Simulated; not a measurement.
# Hybrid functionals on random alloy of the diamond Si-Ge line, x = 0.125 (64 atoms), part 3 of 4

What does exact exchange change in random alloy of the diamond Si-Ge line, x = 0.125 (64 atoms)?

Kohn-Sham DFT, PBE, PAW (set soft_2), plane waves.

The cell: 56 Si and 8 Ge. The host structure and its lattice constant were typed by rule, without a check against the phase diagram. The Brillouin zone is sampled at Γ only, in a cell whose shortest periodic width is 11 Å.

So far. Step 7 (Functional PBE0): Forces differ from the reference by 25 meV/Å r.m.s., 6.7 % of their size; the pressure by -1.9 GPa and the gap by +1.3 eV. It took 2.4 min and 22 cycles; the reference's time can't be set against it, since the two runs asked for unlike analyses. Step 8 (Functional PBEsol): Forces differ from the reference by 25 meV/Å r.m.s., 6.9 % of their size; the pressure by -2.0 GPa and the gap by -0.12 eV.

### Step 9. Functional B3LYP

B3LYP mixes in a fifth of exact exchange at all ranges, with LYP correlation.

This step: Kohn-Sham DFT, B3LYP, PAW (set soft_2), plane waves.

The input, input.yaml:

```yaml
crystal:
  lattice:
    - [11.01075, 0.0, 0.0]
    - [0.0, 11.01075, 0.0]
    - [0.0, 0.0, 11.01075]
  atoms:
    [... the 64 atom lines of step 2 ...]
kpoints:
  mp_grid: { grid: [1, 1, 1] }
hamiltonian:
  xc: b3lyp
scf:
  occupations: { method: fixed }
output:
  forces: true
  stress: true
  populations: true
  dos:
    method: { smearing: { sigma: 0.08 } }
    de: 0.1
    projected: { site_lists: { Ge: [Ge], Si: [Si] } }
  eigenvalues: true
```

Launch:

```sh
$ dft run input.yaml --threads 4 --pin off --max-ram 15872MiB --backend cpu --events-out ev --progress --plain --runs-dir out
```

Numbers of over 12 decimals in the logs are rounded to 6 here.

What it wrote:

```text
[...]
Crystal: 64 atoms, lattice volume = 1334.906 Å³
Basis set: ecut = 420 eV, 26001 PW (Γ), exchange–correlation on 150×150×150 points (8 copies of the dense FFT grid, shifted against one another)
Bands: 232, of which v1, the nominal top of the filled ones, is band 168 counted from 1 (167 counted from 0)
Symmetry: 1 space group operations
[...]
k-points: 1
[...]
SCF iter   1: F=—  HF=-70205.078922 eV  |F-HF|=—  |Δ(HF+E_count)|=         —  Δρ=7.17e-3  dr2=1.12e0  ethr=1.77e-3  ⟨swp⟩=17.0  Hψ=1643  notcnv=0  reapply=1
[...]
SCF iter   5: F=—  HF=-70204.612213 eV  |F-HF|=—  |Δ(HF+E_count)|=   6.03e-5  Δρ=1.11e-4  dr2=1.31e-4  ethr=3.40e-7  ⟨swp⟩=3.0  Hψ=582  notcnv=0
SCF iter   6: F=-70204.612343 eV  HF=-70204.612343 eV  |F-HF|=1.09e-7  |Δ(HF+E_count)|=   1.30e-4  Δρ=5.93e-5  dr2=6.36e-5  ethr=3.90e-8  ⟨swp⟩=5.0  Hψ=737  notcnv=0
SCF 1 stopped early in 6 iterations: F = -70204.612343 eV  dr2 = 6.36e-5
[...]
Frozen-core exchange: fock
SCF iter   1: F=—  HF=-70261.854643 eV  |F-HF|=—  |Δ(HF+E_count)|=         —  Δρ=4.22e-3  dr2=1.18e-1  ethr=1.89e-7  ⟨swp⟩=11.0  Hψ=1541  notcnv=0
[...]
SCF iter   7: F=—  HF=-70261.900571 eV  |F-HF|=—  |Δ(HF+E_count)|=   3.14e-3  Δρ=1.07e-4  dr2=1.50e-4  ethr=3.57e-8  ⟨swp⟩=5.0  Hψ=927  notcnv=0
SCF iter   8: F=-70261.900539 eV  HF=-70261.900544 eV  |F-HF|=4.67e-6  |Δ(HF+E_count)|=   2.74e-5  Δρ=2.92e-5  dr2=2.12e-5  ethr=3.57e-8  ⟨swp⟩=3.0  Hψ=550  notcnv=0
SCF 2 stopped early in 8 iterations: F = -70261.900539 eV  dr2 = 2.12e-5
[...]
hybrid outer 1: dexx = +1.255e-1 eV, tail = 1.26e-4 eV
Frozen-core exchange: fock
SCF iter   1: F=—  HF=-70261.900555 eV  |F-HF|=—  |Δ(HF+E_count)|=         —  Δρ=2.47e-5  dr2=1.24e-5  ethr=1.87e-7  ⟨swp⟩=3.0  Hψ=529  notcnv=0
[...]
SCF iter   6: F=—  HF=-70261.900558 eV  |F-HF|=—  |Δ(HF+E_count)|=   1.86e-7  Δρ=8.33e-7  dr2=1.85e-8  ethr=4.95e-12  ⟨swp⟩=9.0  Hψ=885  notcnv=0
SCF iter   7: F=-70261.900558 eV  HF=-70261.900558 eV  |F-HF|=2.04e-9  |Δ(HF+E_count)|=   4.83e-9  Δρ=2.54e-7  dr2=4.07e-9  ethr=4.95e-12  ⟨swp⟩=4.0  Hψ=611  notcnv=0
SCF 3 converged in 7 iterations: F = -70261.900558 eV  dr2 = 4.07e-9
[...]
Free energy (F): -70261.900559 eV
Frozen-core exchange: fock
[...]
Internal energy: -70261.900559 eV  (E = F + TS)
E sigma→0 (E₀):  -70261.900559 eV
Fermi energy:    5.977659 eV
[...]
Σ components = -70261.900559   (vs F -70261.900559, Δ=0.00e0)
--- Forces (eV/Å), atoms counted from 1 ---
  atom   1  Si     0.24714042    -0.14413897     0.76932662
  atom   2  Si    -0.34750002     0.19145389     0.00504938
  atom   3  Si    -0.09387533     0.32982584     0.04668110
  atom   4  Si    -0.20985747    -0.47501285    -0.59289000
[...]
atom  64  Si    -0.21165237    -0.45478627    -0.15328520
  max |Σ_I F_I| component: 6.68e-5 eV/Å
--- Stress (GPa, compression-positive) ---
        1.178929      -0.148810       0.023799
       -0.148810       1.184975       0.059910
        0.023799       0.059910       1.199270
  P = ⅓ Tr σ = 1.1877 GPa (11.877 kbar)
--- Band table (eV) ---
[...]
--- Löwdin populations: 64 sites ---
  site symbol       q [e]
     0     Si      3.9532
     1     Si      3.9598
     2     Si      3.9713
[...]
63     Si      3.9640
  spilling = 0.007523 (of n_electrons = 336.000000)
```

It took 2.1 min on 4 threads of Intel Xeon Platinum 8488C (Sapphire Rapids), shared host; peak memory 3.2 GiB.

Forces differ from the reference by 24 meV/Å r.m.s., 6.6 % of their size; the pressure by +0.61 GPa and the gap by +1.3 eV. It took 2.1 min and 21 cycles; the reference's time can't be set against it, since the two runs asked for unlike analyses.

### Step 10. Other settings

Changed here: basis.precision = "f64", scf.algorithm = "density_mixing" and scf.eigensolver.kind = "davidson".

This step: Kohn-Sham DFT, PBE, PAW (set soft_2), plane waves.

input.yaml, the sections that differ from step 9:

```yaml
hamiltonian:
  xc: pbe
scf:
  occupations: { method: fixed }
  algorithm: density_mixing
  eigensolver: { kind: davidson }
output:
  forces: true
  stress: true
  populations: intrinsic
  dos:
    method: { smearing: { sigma: 0.1 } }
    de: 0.1
    projected: { site_lists: { Ge: [Ge], Si: [Si] } }
  eigenvalues: true
basis:
  precision: f64
# crystal, kpoints: as in step 9
```

What it wrote:

```text
[...]
Crystal: 64 atoms, lattice volume = 1334.906 Å³
Basis set: ecut = 420 eV, 26001 PW (Γ), exchange–correlation on 150×150×150 points (8 copies of the dense FFT grid, shifted against one another)
Bands: 232, of which v1, the nominal top of the filled ones, is band 168 counted from 1 (167 counted from 0)
Symmetry: 1 space group operations
[...]
k-points: 1
[...]
SCF iter   1: F=—  HF=-69957.151014 eV  |F-HF|=—  |Δ(HF+E_count)|=         —  Δρ=1.76e-3  dr2=7.10e-2  ethr=1.77e-3  ⟨swp⟩=18.0  Hψ=1374  notcnv=0
[...]
SCF iter   8: F=-69957.156339 eV  HF=-69957.156339 eV  |F-HF|=2.22e-8  |Δ(HF+E_count)|=   6.21e-7  Δρ=1.28e-6  dr2=1.81e-8  ethr=5.38e-11  ⟨swp⟩=6.0  Hψ=804  notcnv=0
SCF 1 converged in 8 iterations: F = -69957.156339 eV  dr2 = 1.81e-8
[...]
SCF converged after 8 iterations
Free energy (F): -69957.156339 eV
[...]
Internal energy: -69957.156339 eV  (E = F + TS)
E sigma→0 (E₀):  -69957.156339 eV
Fermi energy:    6.376866 eV
[...]
--- Forces (eV/Å), atoms counted from 1 ---
  atom   1  Si     0.22956969    -0.13945999     0.73191185
  atom   2  Si    -0.32122277     0.15813464     0.00103792
  atom   3  Si    -0.08477598     0.31010744     0.03054735
  atom   4  Si    -0.21669513    -0.45025076    -0.54829017
  atom   5  Si     0.38955779     0.27072332    -0.70880158
  atom   6  Ge    -0.30228154     0.37667570    -0.11580240
  atom   7  Si     0.32794345    -0.12511393     0.17948181
  atom   8  Si     0.23768160    -0.16293450    -0.18725918
  atom   9  Si    -0.20511351     0.15770192     0.13956637
  atom  10  Si    -0.03691340     0.54839832    -0.16361154
  atom  11  Si     0.11274207    -0.61877963     0.65637162
  atom  12  Si    -0.40190151    -0.09354463    -0.26631232
  atom  13  Ge     0.01886385     0.07904726     0.04155106
  atom  14  Si     0.14705480     0.13789951     0.12948664
[...]
atom  63  Si     0.38213443    -0.02856360     0.35060934
  atom  64  Si    -0.18535596    -0.41890224    -0.13669456
  max |Σ_I F_I| component: 1.06e-5 eV/Å
--- Stress (GPa, compression-positive) ---
        0.563027      -0.157593       0.025123
       -0.157593       0.572952       0.059570
        0.025123       0.059570       0.585247
  P = ⅓ Tr σ = 0.5737 GPa (5.737 kbar)
--- Band table (eV) ---
[...]
--- intrinsic populations: 64 sites ---
  site symbol       q [e]
     0     Si      3.9949
     1     Si      4.0010
     2     Si      4.0107
[...]
63     Si      4.0049
  spilling = 0.000000 (of n_electrons = 336.000000)
```

Run time: 13 s. Hardware: 4 threads; peak memory 1.4 GiB.

Forces differ from the reference by 0.003 meV/Å r.m.s., 8.0e-4 % of their size.

### Step 11. What each setting buys

Differences are against the plane-wave reference (Kohn-Sham DFT, PBE, PAW (set soft_2), plane waves), whose r.m.s. force component is 0.367 eV/Å. Energies are set beside the reference only for runs with its functional, potentials and electron count. Times are for 4 threads of Intel Xeon Platinum 8488C (Sapphire Rapids), shared host. The reference's time includes grids, which some other runs skip.

```csv
run,"Δ force, r.m.s. (meV/Å)",share of r.m.s. force (%),Δ energy (meV/atom),Δ pressure (GPa),Δ gap (eV),cycles,time,host memory (GiB)
reference,-,-,-,-,-,8,19 s,1.4
functional HSE06,22.7,6.19,-,-1.73,0.616,20,2.3 min,3.2
functional r2SCAN (500 eV),25.4,6.93,-,-1.60,0.193,8,26 s,3.1
functional LDA,40.6,11.1,-,-3.62,-0.119,8,8.1 s,1.2
"functional HSE06, support functions",22.6,6.16,-,-1.73,0.616,11,12 min,9.2
functional PBE0,24.6,6.71,-,-1.92,1.30,22,2.4 min,3.2
functional PBEsol,25.2,6.86,-,-1.97,-0.117,8,9.1 s,1.3
functional B3LYP,24.2,6.59,-,0.614,1.25,21,2.1 min,3.2
"basis.precision = "f64", scf.algorithm = "density_mixing" and scf.eigensolver.kind = "davidson"",0.003,8.0e-4,0,0,0,8,13 s,1.4
```

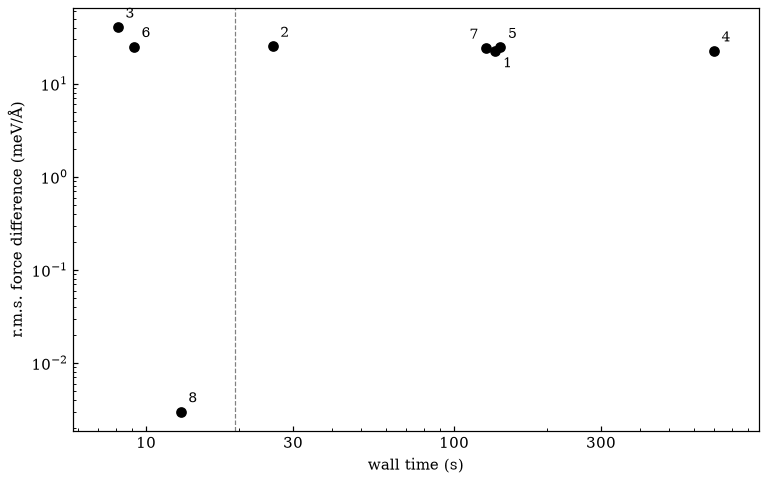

Force difference from the reference against wall time; the dashed line marks the reference's time. Points: 1 functional HSE06; 2 functional r2SCAN (500 eV); 3 functional LDA; 4 functional HSE06, support functions; 5 functional PBE0; 6 functional PBEsol; 7 functional B3LYP; 8 basis.precision = "f64", scf.algorithm = "density_mixing" and scf.eigensolver.kind = "davidson".

### Step 12. What the reference run shows

The comparisons rest on this run, so its electronic structure is set out here.

Length of the force by element:

```csv
element,coordination,atoms,mean length of the force (eV/Å),spread,least,most
Ge,all,8,0.416,0.174,0.0913,0.638
Si,all,56,0.614,0.236,0.231,1.11
```

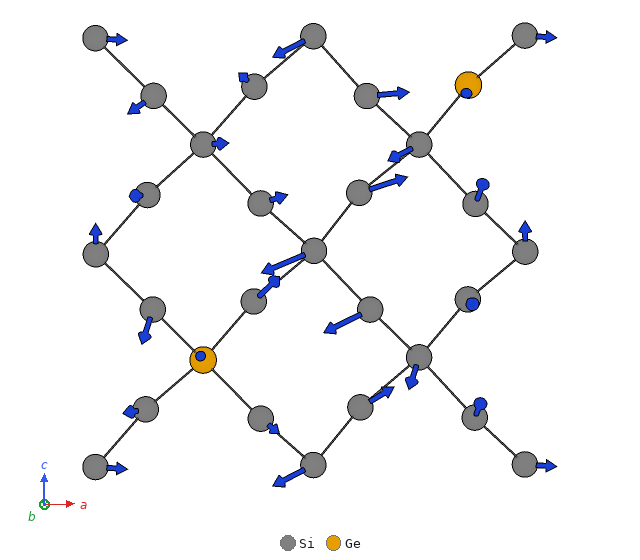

Forces as arrows; the longest in the cell is 1.11 eV/Å. Drawn is a slice 5 Å thick, seen along the normal of the ac plane.

Löwdin charges by element (they lack the spilled electrons, 0.034 e an atom on average):

```csv
element,coordination,atoms,mean charge (e),spread,least,most
Ge,all,8,-0.05,0.0023,-0.054,-0.0465
Si,all,56,0.046,0.0145,0.0234,0.086
```

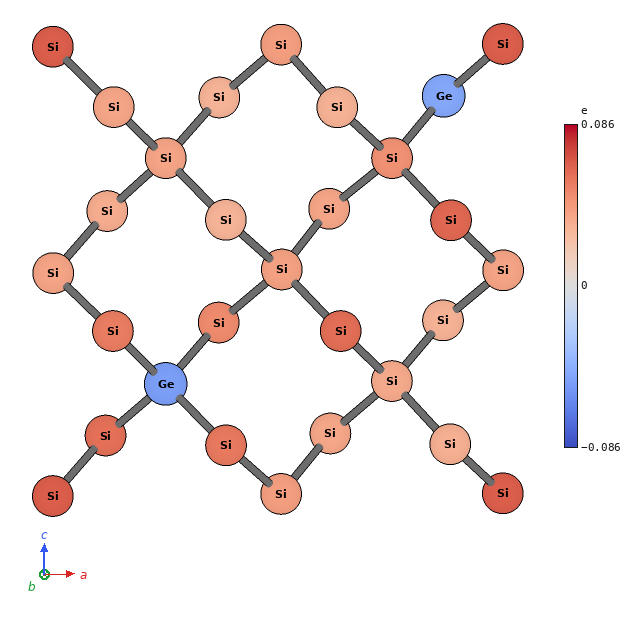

Atoms coloured by Löwdin charge. Drawn is a slice 5 Å thick, seen along the normal of the ac plane.

Charge against the make-up of the first shell:

```csv
Si neighbours of Si,atoms,mean charge (e)
2,4,0.079
3,24,0.055
4,28,0.033
```

States in the cell by windows of 1 eV, zero at the Fermi level; the larger projections on atomic orbitals stand beside the total:

```csv
from (eV),to (eV),total,Si p,Si s,Ge p
-18,-13,0.0,0.0,0.0,0.0
-13,-12,1.1,0.0,0.9,0.0
-12,-11,5.7,1.1,3.2,0.1
-11,-10,19.2,4.8,10.2,0.5
-10,-9,20.0,4.5,13.9,0.9
-9,-8,7.5,2.5,3.2,0.3
-8,-7,31.5,11.2,17.2,1.8
-7,-6,5.1,3.1,1.3,0.5
-6,-5,24.0,11.3,9.8,1.7
-5,-4,0.2,0.2,0.0,0.0
-4,-3,60.1,45.9,6.4,6.5
-3,-2,16.1,14.0,0.0,1.9
-2,-1,59.6,51.6,0.0,7.3
-1,0,4.7,3.9,0.0,0.6
0,1,16.5,8.6,3.9,0.9
1,2,16.8,7.5,6.5,0.9
2,3,35.7,19.9,7.2,2.5
3,4,24.3,13.1,2.0,1.7
```

The curve was stored every 0.10 eV, coarse against its broadening of 0.08 eV, so these counts are rough.

With fixed occupations the program's Fermi level is the highest filled level.

Between -25 and -18 eV lie 80 more states.

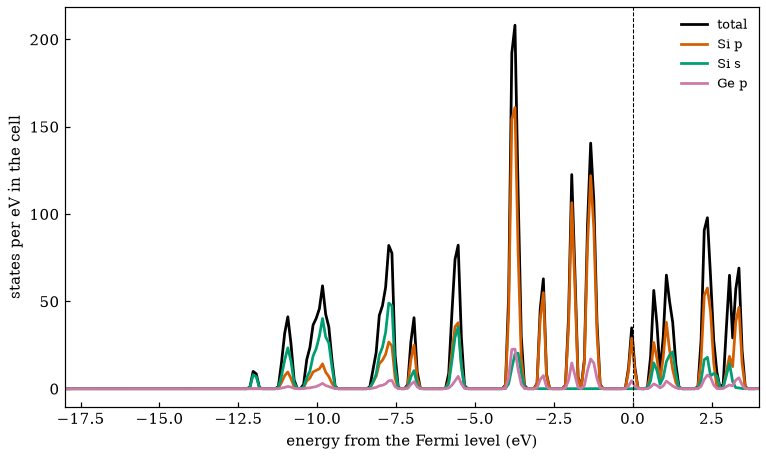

Total and projected density of states, with the broadening of the input.

The levels nearest the highest filled one (over half full), pooled over k-points and spins:

```csv
level less the highest filled one (eV),occupation
-1.21,2
-1.18,2
-1.17,2
-0.0597,2
-0.0303,2
0,2
0.633,0
0.647,0
0.676,0
0.702,0
0.729,0
0.786,0
```

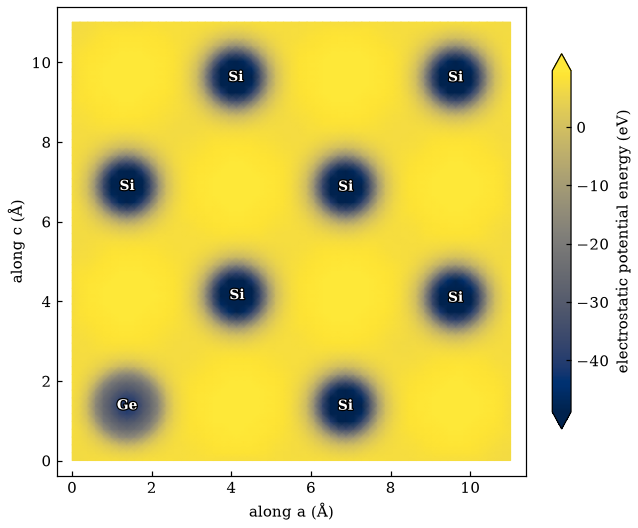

Electrostatic potential energy in the ac plane at fractional y = 0.001, with atoms of Si and Ge within 0.2 Å of it. With pseudopotentials it is smooth inside the atoms' cores, unlike the true potential. The map starts off the cell's origin, so that atoms lie inside it.

[end of part 3 of 4]

[Logs are printed without paths, hosts, clocks, repeated set-up lines and the standing remarks that a program may print on its own settings, such as how far it seeks lower states.]

[Hosts, paths, dates, database ids (printed as entryN), source tags and the programs' standing remarks are cut or masked in the printed files.]
